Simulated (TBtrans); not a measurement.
# Conductance against thickness: layers of Ir in Al(100), on the host's sites

Runs of layers of Ir in Al(100), on the host's sites, by LDA in SIESTA and TBtrans, DZP basis; each point is a run of its own. The atoms stand where they were built, without relaxation. Spin–orbit coupling is left out. Both spins are treated alike.

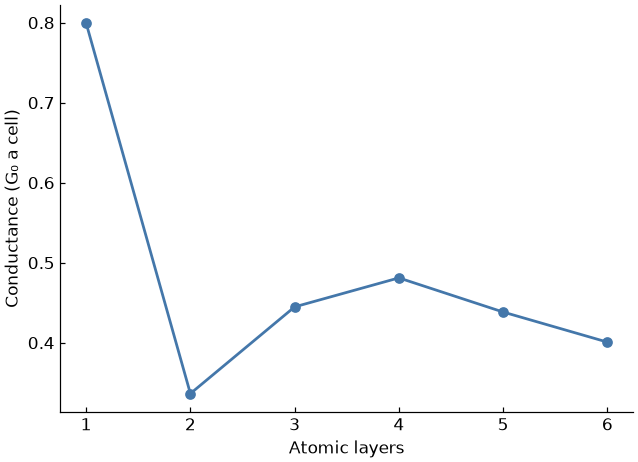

With one layer the conductance is 0.799 G₀ a cell, with six it is 0.401. In the plane the film is squeezed or stretched to the host's lattice.

Values given without a source come from calculations.

Measured cost of this study's runs, whether or not they are used above (TBtrans, transmission, LDA, k-mesh 10×10×2, basis DZP, transverse mesh 18×18), all on 8 MPI ranks of Arm Neoverse V2, shared host:

| formula | atoms | wall time |
| --- | --- | --- |
| Al13Ir | 14 | 23 s |
| Al6Ir | 14 | 24 s |
| Al13Ir3 | 16 | 24 s |
| Al3Ir | 16 | 24 s |
| Al13Ir5 | 18 | 26 s |
| Al2Ir | 18 | 26 s |

Each time is that of one step. Some steps read the files of earlier runs, which need not all be listed here.
